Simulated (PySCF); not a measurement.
# One shape, several levels: doublet CHO2

Wanted: a comparison of 6 runs (U-r2SCAN/STO-6G, U-wB97X-V/STO-6G, UB2PLYP/STO-6G, UB3LYP/STO-6G, UPBE0/STO-6G, UMP2/STO-6G) of doublet CHO2. The job is set up through a Python script.

Program for the calculation: PySCF 2.14.0.

5 further runs of the same task are left out: 5 set aside as unsound or not needed.

## Step 1: The structure to begin with

The species is CHO2 (4 atoms), meant as a doublet with charge 0. As SMILES of the parent species, `O=C[O-]`. The coordinates come from a PBE0-D4/def2-TZVPD relaxation. That shape belongs to the parent species and isn't relaxed for this state.

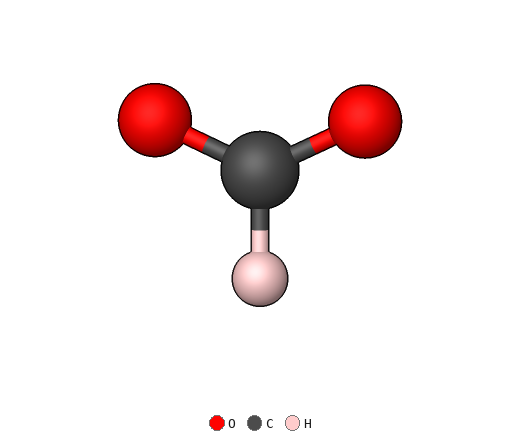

The structure, seen from a chosen angle (oxygen red, carbon dark grey, hydrogen pink).

## Step 2: A single-point energy at U-r2SCAN/STO-6G (run 1)

Input file run.py:

```python
from pyscf import gto, dft

molecule = gto.Mole()
molecule.atom = 'O -1.183780 0.021190 0.418310; C -0.008510 -0.020630 0.007780; O 0.790720 -0.973690 -0.058790; H 0.401570 0.973130 -0.367300'
molecule.max_memory = 1860
molecule.spin = 1
molecule.basis = 'sto-6g'
molecule.verbose = 3
molecule.build()

myscf = dft.UKS(molecule)
myscf.xc = 'r2scan'
myscf.conv_tol = 1e-10
myscf.grids.level = 5
myscf.kernel()
if not myscf.converged:
    myscf = myscf.newton().run(myscf.mo_coeff, myscf.mo_occ)

energy = myscf.e_tot
print(f'total energy: {energy:.8f} hartree')
```

Started as:

```console
$ OMP_NUM_THREADS=1 python run.py
```

What it wrote:

```text
SCF not converged.
SCF energy = -188.247127026091 after 50 cycles  <S^2> = 0.75545429  2S+1 = 2.0054469
converged SCF energy = -188.247127034245  <S^2> = 0.75545429  2S+1 = 2.0054469
total energy: -188.24712703 hartree
```

Wall time 13 s (1 thread of AMD EPYC 7R43 (Zen 3), shared host); peak memory 0.44 GiB.

## Step 3: A single-point energy at U-wB97X-V/STO-6G (run 2)

Input file input.py:

```python
from pyscf import gto, dft

mol = gto.M(
    atom='O -1.183780 0.021190 0.418310; C -0.008510 -0.020630 0.007780; O 0.790720 -0.973690 -0.058790; H 0.401570 0.973130 -0.367300',
    spin=1,
    max_memory=1860,
    charge=0,
    verbose=3,
    basis='sto-6g',
)

calc0 = dft.UKS(mol)
calc0.xc = 'wb97x-v'
calc0.nlcgrids.level = 1
calc0.grids.level = 5
calc0.conv_tol = 1e-10
calc0.kernel()
if not calc0.converged:
    calc0 = calc0.newton().run(calc0.mo_coeff, calc0.mo_occ)

etot = calc0.e_tot
print('Final energy', etot)
```

Started as:

```console
$ OMP_NUM_THREADS=1 python input.py
```

What it wrote:

```text
converged SCF energy = -188.237633204861  <S^2> = 0.75614233  2S+1 = 2.0061329
Final energy -188.2376332048611
```

Wall time 39 s (1 thread of AMD EPYC 7R43 (Zen 3), shared host); peak memory 0.19 GiB.

Runs 3 to 5 aren't shown in full; the table further down has their settings and results.

## Step 4: The energy at UMP2/STO-6G (run 6)

Input file job.py:

```python
from pyscf import gto, scf, mp

mol = gto.M(
    atom='O -1.183780 0.021190 0.418310; C -0.008510 -0.020630 0.007780; O 0.790720 -0.973690 -0.058790; H 0.401570 0.973130 -0.367300',
    basis='sto-6g',
    max_memory=1860,
    verbose=3,
    spin=1,
)

myscf = scf.UHF(mol)
myscf.conv_tol = 1e-10
myscf.kernel()
if not myscf.converged:
    myscf = myscf.newton().run(myscf.mo_coeff, myscf.mo_occ)

pt = mp.MP2(myscf, frozen=3).run()
etot = pt.e_tot
print('E(%s) = %.9f' % ('MP2', etot))
```

Started as:

```console
$ OMP_NUM_THREADS=1 python job.py
```

What it wrote:

```text
converged SCF energy = -187.314620372688  <S^2> = 0.78296995  2S+1 = 2.0327026
E(UMP2) = -187.514903465586  E_corr = -0.200283092897526
E(SCS-UMP2) = -187.502233809545  E_corr = -0.187613436856409
E(MP2) = -187.514903466
```

It took 1.2 s on 1 thread of AMD EPYC 7R43 (Zen 3), shared host; peak memory 0.11 GiB.

## Step 5: Overview of the runs

| run | level | nlc grid | frozen core orbitals | energy (Eh) | dipole moment (D) of the reference | HOMO energy (eV) | LUMO energy (eV) | wall time |
| --- | --- | --- | --- | --- | --- | --- | --- | --- |
| 1 | U-r2SCAN/STO-6G | – | – | -188.247127 | 1.47 | -3.63 | -3.28 | 13 s |
| 2 | U-wB97X-V/STO-6G | 1 | – | -188.237633 | 1.52 | -6.71 | -0.07 | 39 s |
| 3 | UB2PLYP/STO-6G | – | 3 | -188.041578 | 1.64 | -5.29 | -0.69 | 7.8 s |
| 4 | UB3LYP/STO-6G | – | – | -188.282742 | 1.47 | -4.36 | -2.58 | 10 s |
| 5 | UPBE0/STO-6G | – | – | -188.109292 | 1.52 | -4.51 | -2.31 | 8.1 s |
| 6 | UMP2/STO-6G | – | 3 | -187.514903 | 1.86 | -6.51 | 2.24 | 1.2 s |

## Step 6: Summary of results

```
                                                         quantity          value
                                              run 6: total energy  -187.51490 Eh
                      run 6: dipole moment (Hartree–Fock density)         1.86 D
run 6: HOMO energy (Hartree–Fock orbitals) (highest over α and β)       -6.51 eV
 run 6: LUMO energy (Hartree–Fock orbitals) (lowest over α and β)        2.24 eV
               run 6: correlation energy (3 core orbitals frozen)     -200.3 mEh
                         run 6: ⟨S²⟩ of the reference determinant          0.783
```

What this shows: Over runs 1, 2, 3, 4, 5 the dipole moment (its size) runs from 1.47 D (U-r2SCAN/STO-6G) to 1.64 D (UB2PLYP/STO-6G). A double hybrid's value is that of its SCF part. Totals of different functionals can't be ranked against each other. In runs 1, 2, 3, 4, 5, 6 the basis is minimal, so the values are rough. All runs together took 79 s, the longest 39 s.
